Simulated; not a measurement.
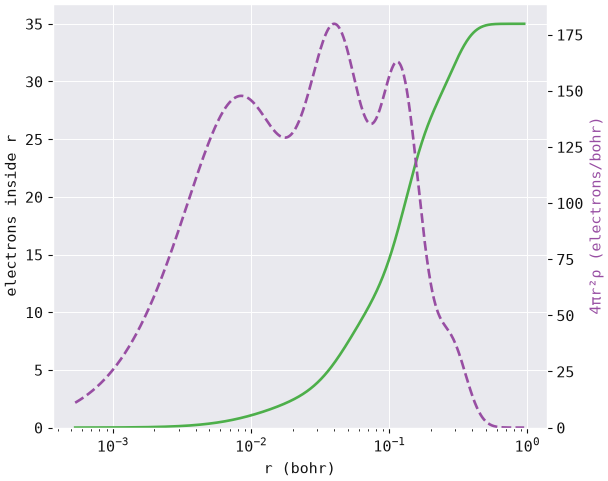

Pu⁵⁹⁺ (Z = 94, 35 electrons) in the configuration [Ar] 3d10 4s2 4p5 (4p1/2: 2, 4p3/2: 3). Level of theory: Dirac Kohn-Sham, LDA (Slater exchange, Perdew-Wang correlation), spin-unpolarised, spherical densities, finite nucleus. Computed with the in-house radial solver.

```
Z 94
configuration [Ar] 3d10 4s2 4p5
relativity Dirac
functional lda,pw
spin unpolarised
j_filling energy
nucleus finite rms 5.8948 fm
c 137.035999084
```

The plot shows the number of electrons inside radius r (solid) and the radial density 4πr²ρ (dashed).

Q: Describe it and give its main numbers.

Answer: The count levels off at 35 electrons. Half of them lie within 0.118 bohr, 90 % within 0.297 bohr and 99 % within 0.451 bohr. The radial density has minima at 0.0176 and 0.0737 bohr, where the count stands at 2.1 and 10.9; these part the shells that the density resolves.

Timing: the run behind this took 0.11 s on one thread (processor not recorded).
